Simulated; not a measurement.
# 1T-HfO₂ monolayer: electron bands

1T-HfO₂ monolayer, a = 3.242 Å in the plane. The bands below were calculated with the PBE functional (a plane-wave cutoff of 420 eV and 18 × 18 × 1 k-points). Zero is the top of the valence band.

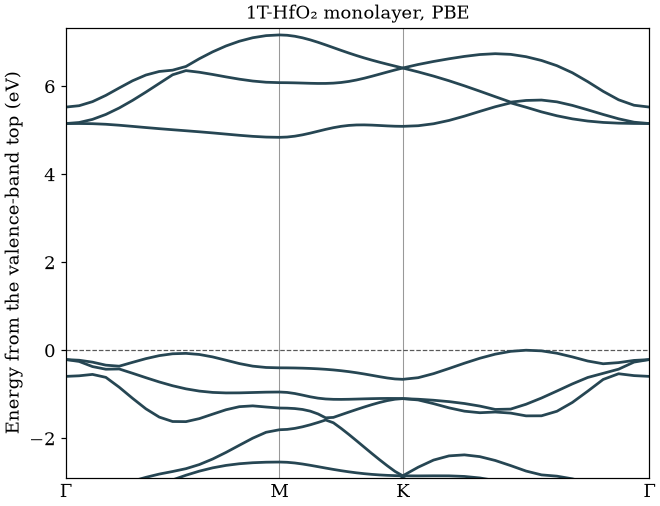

Along this path the valence-band top lies between Γ and K (about 50 % of the way from Γ) and the conduction-band bottom at M. The gap between them is 4.84 eV and indirect; the smallest vertical gap is 5.06 eV, between M and Γ (about 44 % of the way from M). Gaps from PBE tend to fall short of measured ones, often by a third or more. Spin–orbit coupling is left out.

| point | highest filled (eV) | lowest empty (eV) | difference (eV) |
| --- | --- | --- | --- |
| Γ | −0.21 | 5.15 | 5.36 |
| M | −0.40 | 4.84 | 5.24 |
| K | −0.66 | 5.09 | 5.75 |

Measured cost: 14 s on 2 threads of Arm Neoverse V1, shared host (SCF, bands and DOS, PBE-D3(BJ), HfO2, 3 atoms, k-mesh 18×18×1, cutoff 420 eV).
